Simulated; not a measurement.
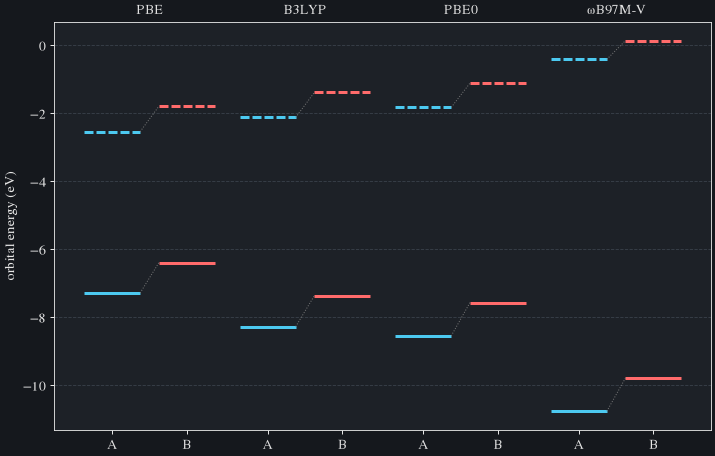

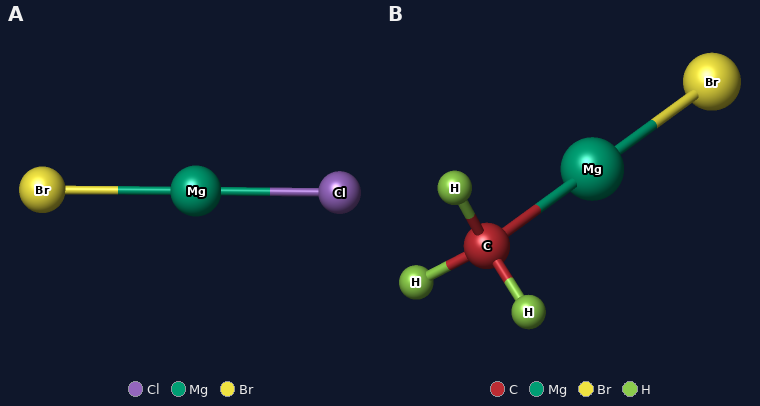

One change: A, MgBrCl (SMILES [Cl][Mg][Br]), becomes B, CH₃BrMg (SMILES [CH3][Mg][Br]). Cl on Mg is replaced by CH₃. HOMO (solid) and LUMO (dashed) computed in def2-TZVPP at PBE0-D4/def2-TZVP geometries, both minima by their frequencies, gas phase. Empty levels above zero depend strongly on the basis.

What does the change do to HOMO and LUMO?

PBE: the HOMO rises by 0.89 eV, the LUMO rises by 0.74 eV, and the separation goes from 4.74 to 4.60 eV. B3LYP: the HOMO rises by 0.91 eV, the LUMO rises by 0.73 eV, and the separation goes from 6.16 to 5.98 eV. PBE0: the HOMO rises by 0.98 eV, the LUMO rises by 0.71 eV, and the separation goes from 6.72 to 6.46 eV. ωB97M-V: the HOMO rises by 0.98 eV, the LUMO rises by 0.55 eV, and the separation goes from 10.35 to 9.93 eV.

Do the functionals agree on the effect?

They agree on the direction for both levels; the HOMO shift lies between 0.89 and 0.98 eV and the LUMO shift between 0.55 and 0.74 eV, while the separations themselves differ by up to 5.6 eV between functionals.
